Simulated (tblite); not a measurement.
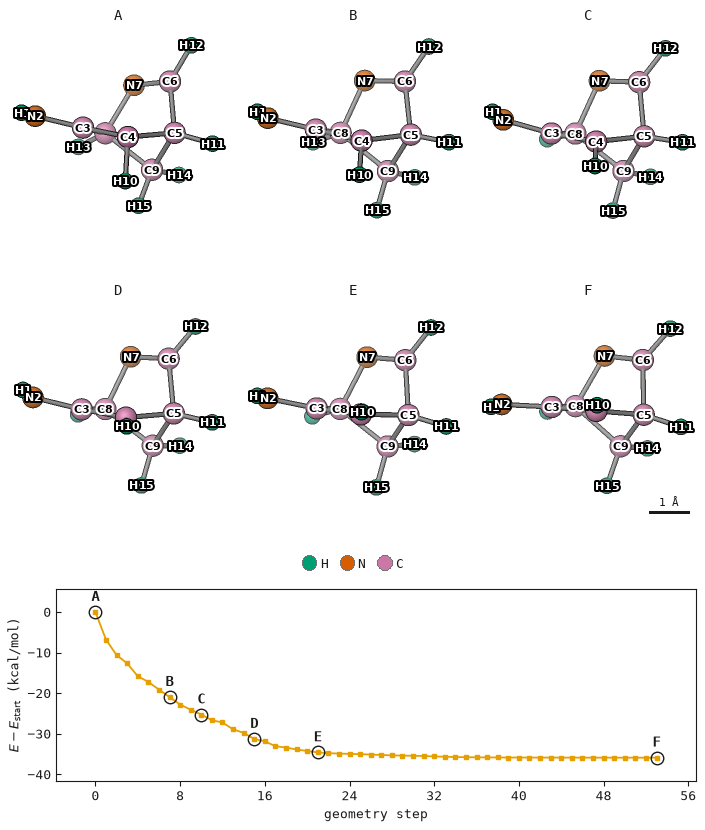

Frames of a relaxation of C6H7N2 (multiplicity 2), marked on the history of the run. The picture is a ball-and-stick view, seen at a tilt.

Method: GFN2-xTB geometry optimisation, gas phase (tblite 0.8.0). 

What happens along the run?

The atom that moves furthest after the best rigid fit is H10 (1.49 Å). By element the largest moves are H 1.49 Å, N 0.35 Å, C 0.18 Å. Near-neighbour distances that change, for instance: C3–C4 1.510 → 1.413 Å, C5–C6 1.478 → 1.540 Å, C4–H10 1.131 → 1.074 Å, C4–C5 1.532 → 1.484 Å. Bond angles that change, for instance: C3–C4–H10 102.7° → 127.1°, C5–C4–H10 102.8° → 125.3°, C3–C4–C5 98.9° → 106.8°. Over 53 geometry steps the energy falls by 35.9 kcal/mol. The run took 0.25 s on 1 thread of Arm Neoverse V2, on a shared host. From step 0 to 7: H10 moves most (0.40 Å), energy −20.9 kcal/mol. From step 7 to 10: H10 moves most (0.31 Å), energy −4.30 kcal/mol. From step 10 to 15: H10 moves most (0.40 Å), energy −6.02 kcal/mol. From step 15 to 21: H10 moves most (0.34 Å), energy −3.30 kcal/mol. From step 21 to 53: H1 moves most (0.28 Å), energy −1.30 kcal/mol.

| step | E − E(0), kcal/mol |
| --- | --- |
| 0 | 0.00 |
| 1 | -6.82 |
| 2 | -10.61 |
| 3 | -12.63 |
| 4 | -15.82 |
| 5 | -17.20 |
| 6 | -19.11 |
| 7 | -20.95 |
| 8 | -22.78 |
| 9 | -24.07 |
| 10 | -25.25 |
| 12 | -27.20 |
| 15 | -31.27 |
| 17 | -33.03 |
| 19 | -33.84 |
| 21 | -34.57 |
| 24 | -34.93 |
| 26 | -35.10 |
| 28 | -35.30 |
| 30 | -35.41 |
| 33 | -35.64 |
| 35 | -35.76 |
| 37 | -35.81 |
| 39 | -35.83 |
| 42 | -35.85 |
| 44 | -35.86 |
| 46 | -35.86 |
| 48 | -35.87 |
| 51 | -35.87 |
| 53 | -35.87 |
